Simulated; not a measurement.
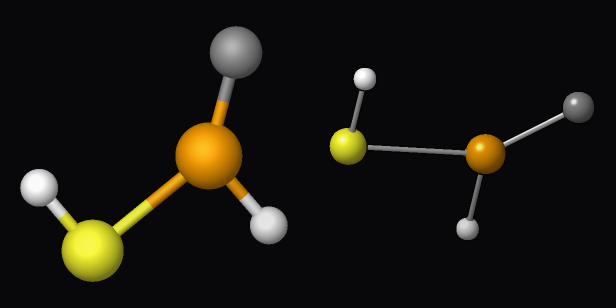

The same structure drawn twice, from different directions. Colours: sulfur yellow, carbon grey, selenium orange, hydrogen white.

Give the formula.

CH2SSe, 5 atoms: 1 carbon, 2 hydrogen, 1 sulfur and 1 selenium.

Count the bonded pairs by element.

1 C–Se, 1 S–Se, 1 S–H, 1 Se–H. Sticks follow a distance rule.

The parts below concern this one geometry. Atoms keep their numbers from picture to picture. The computed structure is the end point of a PBE0-D4/def2-TZVP optimisation. No frequency run is at hand to confirm it as a minimum.

**Shape**

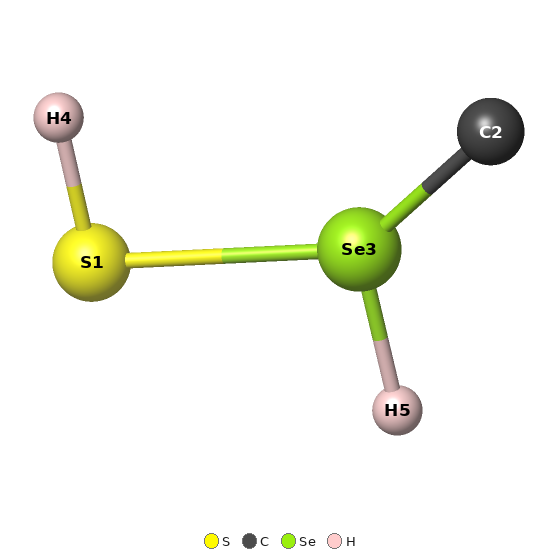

The atoms are numbered. No frequency run is at hand to confirm it as a minimum.

Give these bond angles: Se3–S1–H4, S1–Se3–C2, S1–Se3–H5, C2–Se3–H5.

```csv
angle,degrees
Se3–S1–H4,91.0
S1–Se3–C2,143.4
S1–Se3–H5,91.4
C2–Se3–H5,125.2
```

**Charges**

The questions are on Mulliken charges. No frequency run is at hand to confirm it as a minimum. Properties computed with RKS PBE0-D4/def2-TZVP.

Give the Mulliken charges atom by atom.

```csv
atom,value (e)
S1,−0.31
C2,−0.25
Se3,0.24
H4,0.18
H5,0.14
```

**Electronic properties**

No frequency run is at hand to confirm it as a minimum. Level of theory: RKS PBE0-D4/def2-TZVPP.

What does the calculation give?

- HOMO energy (Kohn–Sham orbital): −6.61 eV
- LUMO energy (Kohn–Sham orbital): −3.29 eV
- HOMO–LUMO gap: 3.32 eV

**Dipole moment**

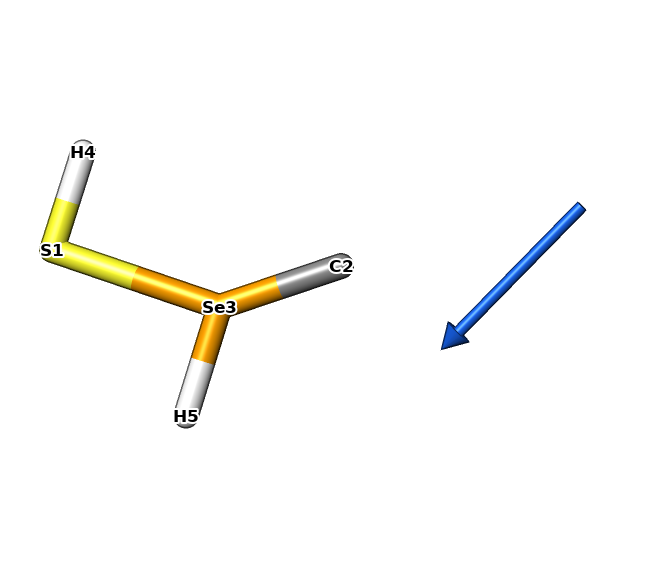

The arrow beside the molecule shows the direction of the dipole moment, from the negative to the positive end (its length means nothing). No frequency run is at hand to confirm it as a minimum. Properties computed with RKS PBE0-D4/def2-TZVP.

Estimate the dipole moment.

1.98 D; it points from the side of C2 to the side of H5 (the outermost atoms at the two ends).

Mulliken values depend strongly on the basis set and can even reverse the polarity of a bond.

Wall times with 5 atoms in the input: PBE0-D4/def2-TZVPP, 2.3 s; PBE0-D4/def2-TZVP, 25 s. They ran on 2 threads of Arm Neoverse V1. Launch command: `dft run in.yaml --threads 2 --pin off --events-out ev --progress --plain --max-ram 4352MiB`. Each time covers all that its run computed. The hosts were shared, so the times are rough. The program was a development build.
